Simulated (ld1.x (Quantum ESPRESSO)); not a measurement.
**Pseudopotential generation for iodine: TM, revPBE**

Task: generate the file, and judge it by its errors in other configurations, its logarithmic derivatives, its ghosts and its cutoff.

Method: ld1.x (Quantum ESPRESSO) 7.5, revPBE, fully relativistic.

### Step 1. The design

Typed settings, in words:

| Item | Value |
| --- | --- |
| element | iodine (I, Z = 53) |
| type | norm-conserving Troullier–Martins (Kleinman–Bylander form) |
| frozen core | [Kr] 4d10 |
| valence charge | 7 |
| reference configuration | 5s2 5p5 |
| partial waves | 5s (bound): rc 1.65 bohr; 5p (bound): rc 1.85 bohr |
| local potential | the p channel |
| core correction | not asked for |

### Step 2. The generation run

I.in

```
 &input
   title='I', zed=53., rel=2, dft='REVPBE', iswitch=3,
   config='[Kr] 4d10 5s2 5p5', rel_dist='average',
   nld=3, rlderiv=2.00, eminld=-3.0, emaxld=5.0, deld=0.02
 /
 &inputp
   pseudotype=2, tm=.true., lloc=1,
   nlcc=.false.,
   file_pseudopw='I.UPF', file_wfcaegen='ae.wfc', file_wfcncgen='nc.wfc', file_beta='beta', file_chi='chi'
 /
2
5S  1  0   2.00   0.00  1.65  1.65  0.0
5P  2  1   5.00   0.00  1.85  1.85  0.0
 &test
   configts(1)='5s2 5p5'
 /
```

On the command line:

```sh
$ ld1.x < I.in > I.out
```

What the program wrote to I.out (without the banner and most projector matrices):

```text
     Program LD1 v.7.5
     --------------------------- All-electron run ----------------------------

     I
     dirac relativistic calculation

     atomic number is 53.00
     dft =REVPBE   lsd =0 sic =0 latt =0  beta=0.20 tr2=1.0E-14
     Exchange-correlation= REVPBE
                           (   1   4   4   4   0   0   0)
     mesh =1247 r(mesh) =  99.95380 a.u. xmin = -7.00 dx = 0.01250
     1 Ry =  13.60569312 eV, c = 137.03599908

     n l j   nl                  e(Ry)          e(Ha)          e(eV)
     Spin orbit split results
     1 0 0.5 1S 1( 2.00)     -2422.6603     -1211.3302    -32961.9728
     2 0 0.5 2S 1( 2.00)      -374.1772      -187.0886     -5090.9407
     2 1 0.5 2P 1( 2.00)      -351.0266      -175.5133     -4775.9609
     2 1 1.5 2P 1( 4.00)      -329.0718      -164.5359     -4477.2497
     3 0 0.5 3S 1( 2.00)       -75.5240       -37.7620     -1027.5558
     3 1 0.5 3P 1( 2.00)       -65.9604       -32.9802      -897.4368
     3 1 1.5 3P 1( 4.00)       -61.8283       -30.9141      -841.2164
     4 0 0.5 4S 1( 2.00)       -13.2607        -6.6303      -180.4208
     4 1 0.5 4P 1( 2.00)        -9.9248        -4.9624      -135.0334
     4 1 1.5 4P 1( 4.00)        -9.1214        -4.5607      -124.1031
     3 2 1.5 3D 1( 4.00)       -44.9986       -22.4993      -612.2374
     3 2 2.5 3D 1( 6.00)       -44.1298       -22.0649      -600.4165
     4 2 1.5 4D 1( 4.00)        -3.7637        -1.8818       -51.2072
     4 2 2.5 4D 1( 6.00)        -3.6378        -1.8189       -49.4950
     5 0 0.5 5S 1( 2.00)        -1.2734        -0.6367       -17.3255
     5 1 0.5 5P 1( 1.67)        -0.5682        -0.2841        -7.7314
     5 1 1.5 5P 1( 3.33)        -0.4951        -0.2476        -6.7364
     Averaged results
     1 0     1S 1( 2.00)     -2422.6603     -1211.3302    -32961.9728
     2 0     2S 1( 2.00)      -374.1772      -187.0886     -5090.9407
     2 1     2P 1( 6.00)      -336.3901      -168.1950     -4576.8201
     3 0     3S 1( 2.00)       -75.5240       -37.7620     -1027.5558
     3 1     3P 1( 6.00)       -63.2056       -31.6028      -859.9566
     4 0     4S 1( 2.00)       -13.2607        -6.6303      -180.4208
     4 1     4P 1( 6.00)        -9.3892        -4.6946      -127.7465
     3 2     3D 1(10.00)       -44.4773       -22.2387      -605.1449
     4 2     4D 1(10.00)        -3.6882        -1.8441       -50.1799
     5 0     5S 1( 2.00)        -1.2734        -0.6367       -17.3255
     5 1     5P 1( 5.00)        -0.5195        -0.2597        -7.0681

     final scf error:  6.8E-15 reached in  28 iterations

     Etot =  -14238.553325 Ry,   -7119.276663 Ha, -193725.387061 eV

     Ekin =   15092.851528 Ry,    7546.425764 Ha,  205348.706238 eV
     Encl =  -34604.785691 Ry,  -17302.392846 Ha, -470822.094700 eV
     Eh   =    5637.084025 Ry,    2818.542012 Ha,   76696.435347 eV
     Exc  =    -363.703187 Ry,    -181.851593 Ha,   -4948.433946 eV

     normalization and overlap integrals

     s(1S/1S) =  1.000000  <r> =   0.0272  <r2> =    0.0010  r(max) =   0.0175
     s(2S/2S) =  1.000000  <r> =   0.1167  <r2> =    0.0161  r(max) =   0.0995
     s(2P/2P) =  1.000000  <r> =   0.0985  <r2> =    0.0119  r(max) =   0.0765
     s(2P/2P) =  1.000000  <r> =   0.1042  <r2> =    0.0132  r(max) =   0.0814
     s(3S/3S) =  1.000000  <r> =   0.3137  <r2> =    0.1126  r(max) =   0.2843
     s(3P/3P) =  1.000000  <r> =   0.3040  <r2> =    0.1074  r(max) =   0.2738
     s(3P/3P) =  1.000000  <r> =   0.3155  <r2> =    0.1155  r(max) =   0.2843
     s(4S/4S) =  1.000000  <r> =   0.7400  <r2> =    0.6188  r(max) =   0.6820
     s(4P/4P) =  1.000000  <r> =   0.7728  <r2> =    0.6808  r(max) =   0.6992
     s(4P/4P) =  1.000000  <r> =   0.8009  <r2> =    0.7311  r(max) =   0.7259
     s(3D/3D) =  1.000000  <r> =   0.2865  <r2> =    0.0972  r(max) =   0.2299
     s(3D/3D) =  1.000000  <r> =   0.2901  <r2> =    0.0996  r(max) =   0.2327
     s(4D/4D) =  1.000000  <r> =   0.9146  <r2> =    0.9799  r(max) =   0.7728
     s(4D/4D) =  1.000000  <r> =   0.9260  <r2> =    1.0048  r(max) =   0.7825
     s(5S/5S) =  1.000000  <r> =   1.9684  <r2> =    4.3938  r(max) =   1.6984
     s(5P/5P) =  1.000000  <r> =   2.3912  <r2> =    6.6087  r(max) =   1.9733
     s(5P/5P) =  1.000000  <r> =   2.5148  <r2> =    7.3264  r(max) =   2.0745

     ------------------------ End of All-electron run ------------------------

     --------------------- Generating NC pseudopotential ---------------------

      Generating local pot.: lloc=1, j= 0.50, matching radius rcloc =   1.8500

      Generating local pot.: lloc=1, j= 1.50, matching radius rcloc =   1.8500

     Fully relativistic calculation: |psi|^2

     Wfc 5S LC norm =  0.99988570 SC norm =  0.00010852 missing  0.00000578

      Wfc   5S  rcut= 1.657  Using Troullier-Martins method

     ------------------- End of pseudopotential generation -------------------

     [... the all-electron block is printed once more ...]


     Computing logarithmic derivative in   2.01069
     Computing logarithmic derivative in   2.01069
     Computing the partial wave expansion
     R is outside the sphere for l=    0 j= 0.50
       no projector for channel:   1
       no projector for channel:   1

     ---------------------- Testing the pseudopotential ----------------------

     I
     dirac relativistic calculation

     atomic number is 53.00   valence charge is  7.00
     dft =REVPBE   lsd =0 sic =0 latt =0  beta=0.20 tr2=1.0E-14
     mesh =1247 r(mesh) =  99.95380 xmin = -7.00 dx = 0.01250

     n l  j  nl             e AE (Ry)       e PS (Ry)    De AE-PS (Ry)
     1 0 0.5 5S   1( 2.00)       -1.27340       -1.27341        0.00001
     2 1 0.5 5P   1( 1.67)       -0.56825       -0.51786       -0.05039  !
     2 1 1.5 5P   1( 3.33)       -0.49512       -0.51786        0.02274  !

     eps = 4.1E-15  iter = 29

     Etot =  -14238.553325 Ry,   -7119.276663 Ha, -193725.387061 eV
     Etotps =   -22.851845 Ry,     -11.425923 Ha,    -310.915192 eV

     Ekin =       6.244884 Ry,       3.122442 Ha,      84.965969 eV
     Encl =     -43.350027 Ry,     -21.675014 Ha,    -589.807165 eV
     Ehrt =      18.975449 Ry,       9.487724 Ha,     258.174130 eV
     Ecxc =      -4.385787 Ry,      -2.192894 Ha,     -59.671677 eV
     Epseu=      -0.336363 Ry,      -0.168181 Ha,      -4.576449 eV

     ---------------------- End of pseudopotential test ----------------------
```

Run time: 2 s. Hardware: 1 thread, shared host. This counts the later configuration tests of the new file too.

### Step 3. Transferability test

I.test.in

```
 &input
   title='I', zed=53., rel=2, dft='REVPBE', iswitch=2,
   config='[Kr] 4d10 5s2 5p5', rel_dist='average'
 /
 &test
   file_pseudo='I.UPF', nconf=8,
   configts(1)='5s2 5p5',
   configts(2)='5s2 5p4',
   configts(3)='5s2 5p3',
   configts(4)='5s2 5p2',
   configts(5)='5s2 5p5.3',
   configts(6)='5s1 5p5',
   configts(7)='5s2 5p1',
   configts(8)='5s2 5p4.5'
 /
```

On the command line:

```sh
$ ld1.x < I.test.in > I.test.out
```

I.test.out, the pseudopotential blocks:

```text
     ---------------------- Testing the pseudopotential ----------------------

     I
     dirac relativistic calculation

     atomic number is 53.00   valence charge is  7.00
     dft =REVPBE   lsd =0 sic =0 latt =0  beta=0.20 tr2=1.0E-14
     mesh =1247 r(mesh) =  99.95380 xmin = -7.00 dx = 0.01250

     n l  j  nl             e AE (Ry)       e PS (Ry)    De AE-PS (Ry)
     1 0 0.5 5S   1( 2.00)       -1.27340       -1.27341        0.00001
     2 1 0.5 5P   1( 1.67)       -0.56825       -0.51786       -0.05039  !
     2 1 1.5 5P   1( 3.33)       -0.49512       -0.51786        0.02274  !

     eps = 4.1E-15  iter = 29

     Etot =  -14238.553325 Ry,   -7119.276663 Ha, -193725.387061 eV
     Etotps =   -22.851845 Ry,     -11.425923 Ha,    -310.915192 eV

     Ekin =       6.244884 Ry,       3.122442 Ha,      84.965969 eV
     Encl =     -43.350027 Ry,     -21.675014 Ha,    -589.807165 eV
     Ehrt =      18.975449 Ry,       9.487724 Ha,     258.174130 eV
     Ecxc =      -4.385787 Ry,      -2.192894 Ha,     -59.671677 eV
     Epseu=      -0.336363 Ry,      -0.168181 Ha,      -4.576449 eV

     ---------------------- End of pseudopotential test ----------------------

     ---------------------- Testing the pseudopotential ----------------------

     I
     [...]
     n l  j  nl             e AE (Ry)       e PS (Ry)    De AE-PS (Ry)
     1 0 0.5 5S   1( 2.00)       -1.92334       -1.92336        0.00002
     2 1 0.5 5P   1( 1.33)       -1.18235       -1.12551       -0.05685  !
     2 1 1.5 5P   1( 2.67)       -1.09878       -1.12551        0.02672  !

     eps = 7.7E-15  iter = 31

     Etot =  -14237.736343 Ry,   -7118.868172 Ha, -193714.271454 eV
     Etotps =   -22.036276 Ry,     -11.018138 Ha,    -299.818805 eV
     dEtot_ae =       0.816982 Ry
     dEtot_ps =       0.815569 Ry,   Delta E=       0.001413 Ry

     [...]
     ---------------------- End of pseudopotential test ----------------------

     ---------------------- Testing the pseudopotential ----------------------

     I
     [...]
     n l  j  nl             e AE (Ry)       e PS (Ry)    De AE-PS (Ry)
     1 0 0.5 5S   1( 2.00)       -2.63976       -2.64026        0.00051
     2 1 0.5 5P   1( 1.00)       -1.86025       -1.79709       -0.06316  !
     2 1 1.5 5P   1( 2.00)       -1.76565       -1.79709        0.03144  !

     eps = 4.9E-15  iter = 26

     Etot =  -14236.279016 Ry,   -7118.139508 Ha, -193694.443511 eV
     Etotps =   -20.579614 Ry,     -10.289807 Ha,    -279.999912 eV
     dEtot_ae =       2.274309 Ry
     dEtot_ps =       2.272231 Ry,   Delta E=       0.002078 Ry

     [...]
     ---------------------- End of pseudopotential test ----------------------

     ---------------------- Testing the pseudopotential ----------------------

     I
     [...]
     n l  j  nl             e AE (Ry)       e PS (Ry)    De AE-PS (Ry)
     1 0 0.5 5S   1( 2.00)       -3.40724       -3.40891        0.00166
     2 1 0.5 5P   1( 0.67)       -2.58771       -2.51832       -0.06939  !
     2 1 1.5 5P   1( 1.33)       -2.48149       -2.51832        0.03684  !

     eps = 9.3E-15  iter = 31

     Etot =  -14234.125611 Ry,   -7117.062805 Ha, -193665.144933 eV
     Etotps =   -18.425549 Ry,      -9.212774 Ha,    -250.692360 eV
     dEtot_ae =       4.427715 Ry
     dEtot_ps =       4.426296 Ry,   Delta E=       0.001418 Ry

     [...]
     ---------------------- End of pseudopotential test ----------------------

     ---------------------- Testing the pseudopotential ----------------------

     I
     [...]
     n l  j  nl             e AE (Ry)       e PS (Ry)    De AE-PS (Ry)
     1 0 0.5 5S   1( 2.00)       -1.09520       -1.09519       -0.00001
     2 1 0.5 5P   1( 1.77)       -0.39988       -0.35137       -0.04851  !
     2 1 1.5 5P   1( 3.53)       -0.32976       -0.35137        0.02161  !

     eps = 2.3E-15  iter = 20

     Etot =  -14238.684011 Ry,   -7119.342005 Ha, -193727.165126 eV
     Etotps =   -22.982020 Ry,     -11.491010 Ha,    -312.686318 eV
     dEtot_ae =      -0.130685 Ry
     dEtot_ps =      -0.130175 Ry,   Delta E=      -0.000510 Ry

     [...]
     ---------------------- End of pseudopotential test ----------------------

     ---------------------- Testing the pseudopotential ----------------------

     I
     [...]
     n l  j  nl             e AE (Ry)       e PS (Ry)    De AE-PS (Ry)
     1 0 0.5 5S   1( 1.00)       -1.97788       -1.97702       -0.00086
     2 1 0.5 5P   1( 1.67)       -1.22758       -1.16850       -0.05908  !
     2 1 1.5 5P   1( 3.33)       -1.14159       -1.16850        0.02691  !

     eps = 9.8E-15  iter = 32

     Etot =  -14236.934136 Ry,   -7118.467068 Ha, -193703.356867 eV
     Etotps =   -21.233055 Ry,     -10.616527 Ha,    -288.890427 eV
     dEtot_ae =       1.619189 Ry
     dEtot_ps =       1.618790 Ry,   Delta E=       0.000399 Ry

     [...]
     ---------------------- End of pseudopotential test ----------------------

     ---------------------- Testing the pseudopotential ----------------------

     I
     [...]
     n l  j  nl             e AE (Ry)       e PS (Ry)    De AE-PS (Ry)
     1 0 0.5 5S   1( 2.00)       -4.21538       -4.21801        0.00263
     2 1 0.5 5P   1( 0.33)       -3.35491       -3.27763       -0.07728  !
     2 1 1.5 5P   1( 0.67)       -3.23652       -3.27763        0.04111  !

     eps = 3.1E-15  iter = 27

     Etot =  -14231.232113 Ry,   -7115.616057 Ha, -193625.776893 eV
     Etotps =   -15.530224 Ry,      -7.765112 Ha,    -211.299464 eV
     dEtot_ae =       7.321212 Ry
     dEtot_ps =       7.321621 Ry,   Delta E=      -0.000409 Ry

     [...]
     ---------------------- End of pseudopotential test ----------------------

     ---------------------- Testing the pseudopotential ----------------------

     I
     [...]
     n l  j  nl             e AE (Ry)       e PS (Ry)    De AE-PS (Ry)
     1 0 0.5 5S   1( 2.00)       -1.58872       -1.58871       -0.00001
     2 1 0.5 5P   1( 1.50)       -0.86612       -0.81251       -0.05361  !
     2 1 1.5 5P   1( 3.00)       -0.78785       -0.81251        0.02466  !

     eps = 5.2E-15  iter = 28

     Etot =  -14238.220796 Ry,   -7119.110398 Ha, -193720.862766 eV
     Etotps =   -22.520079 Ry,     -11.260039 Ha,    -306.401282 eV
     dEtot_ae =       0.332530 Ry
     dEtot_ps =       0.331766 Ry,   Delta E=       0.000763 Ry

     [...]
     ---------------------- End of pseudopotential test ----------------------
```

Excitation and ionisation energies from 5s2 5p5, with the error of the potential. The frozen-core shift comes from a second all-electron run, not shown, with the core orbitals held at their reference shape; it is that run's ΔE less the relaxed one.

```csv
valence configuration,charge,ΔE all-electron (eV),error AE − PS (meV),frozen-core shift (meV)
5s2 5p4,+1,11.116,+19,+3.6
5s2 5p3,+2,30.944,+28,+26
5s2 5p2,+3,60.242,+19,+97
5s2 5p5.3,-0.3,-1.778,-6.9,+0.1
5s1 5p5,+1,22.030,+5.4,+20
5s2 5p1,+4,99.610,-5.6,+264
5s2 5p4.5,+0.5,4.524,+10,+0.7
```

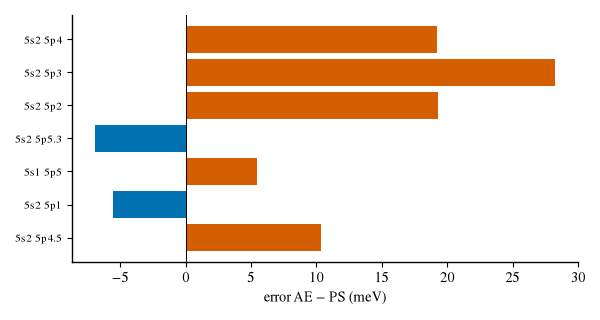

Error of the potential in each test configuration.

### Step 4. Logarithmic derivatives

Taken from the files of the generation run. The phase is arctan(r·u′/u) with u = r·R, unwrapped, with energies in Ry. A pole is an energy at which the radial function vanishes at the test radius. The pseudo phase is shifted by a multiple of π to meet the all-electron one at the reference energy. Levels narrower than the energy grid can be missing from the poles. The last column is the largest difference on the grid between −1 and +1 Ry.

| channel | radius (bohr) | reference (Ry) | poles AE | poles PS | window around the reference with phases within 0.05 rad (Ry) | largest difference near zero (rad) |
| --- | --- | --- | --- | --- | --- | --- |
| s | 2.01 | -1.27 | 1.90 | 1.04, 4.83 | below 0.8 | 0.054 |
| p1/2 | 2.01 | -0.57 | 3.54 | 3.36 | not even at the reference energy | 0.202 |
| p3/2 | 2.01 | -0.50 | 3.99 | 3.36 | not even at the reference energy | 0.097 |

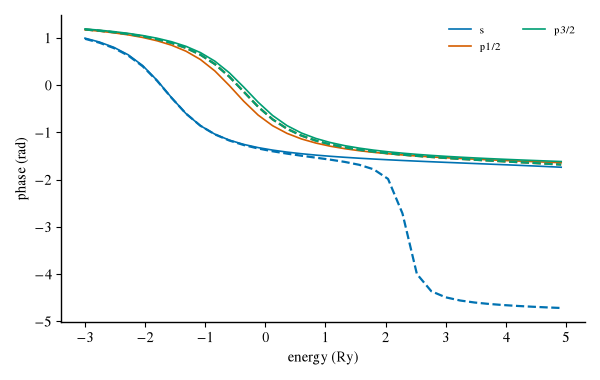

Phases by channel: all-electron solid, pseudo dashed.

### Step 5. Plane-wave convergence, by spherical Bessel functions

This step uses the generator's waves and projectors in a separate script. Basis: spherical Bessel functions vanishing at 20 bohr, q² up to the cutoff; potential fixed at the reference.

All-electron valence levels (Ry): 5s -1.2734, 5p1/2 -0.5683, 5p3/2 -0.4951. The lowest levels of each channel (Ry) by cutoff; the last column sums, over occupied levels, occupation times the distance from the level at 400 Ry. A positive value at high cutoff is not a bound level.

```csv
cutoff (Ry),s #1,p1/2 #1,p3/2 #1,d #1,f #1,Σ f·Δε (mRy)
8,-1.2127,-0.4985,-0.4985,0.0532,0.1133,218.5
15,-1.2601,-0.5152,-0.5152,0.0532,0.1133,39.9
25,-1.2652,-0.5165,-0.5165,0.0530,0.1133,23.2
35,-1.2721,-0.5176,-0.5176,0.0530,0.1133,3.9
40,-1.2727,-0.5177,-0.5177,0.0530,0.1133,2.2
55,-1.2730,-0.5178,-0.5178,0.0530,0.1133,1.3
60,-1.2732,-0.5178,-0.5178,0.0530,0.1133,0.7
80,-1.2734,-0.5179,-0.5179,0.0530,0.1133,0.1
400,-1.2734,-0.5179,-0.5179,0.0530,0.1133,0.0
```

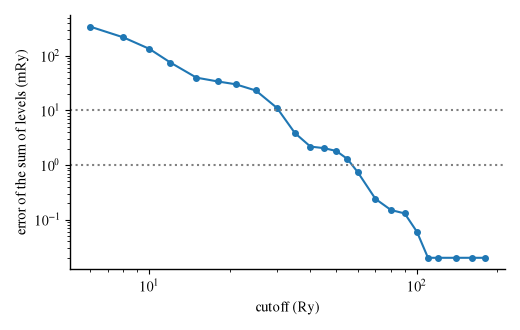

Occupation-weighted error of the valence levels against the cutoff; the dotted lines mark 10 and 1 mRy.

The sum stays within 10 mRy from 35 Ry and within 1 mRy from 60 Ry. The sum leaves out empty levels, which can need more. Ghost test: no level below the all-electron spectrum of its channel (s, p1/2, p3/2, d, f tested).

### Step 6. What came out

| quantity | value |
| --- | --- |
| cutoffs for 10 and 1 mRy, occupied levels | 35 Ry and 60 Ry |
| bound ghosts | none found |
| largest miss of a reference level | 686 meV (5p) |
| largest test error (AE − PS) | +28 meV, for 5s2 5p3 |
| largest phase difference near zero energy, channels read | 0.202 rad |

**Reading.** Already in the reference configuration the 5p level is off by 686 meV: its channel is the local one, which carries no spin-orbit splitting. The worst unpolarised test, 5s2 5p3, is off by 28 meV on 30.9 eV; by total energies transferability rates as fair. The potential is soft on the atom at that tolerance: the looser tolerance needs 35 Ry. The slowest occupied level is 5s: taken alone it needs 40 Ry to come within 1 mRy, against 30 Ry for 5p. The Bessel-basis test finds no level below the valence levels. Near zero energy the largest phase difference among the channels read is 0.20 rad, in the p1/2 channel. These are tests on the free atom; a crystal test is still owed.
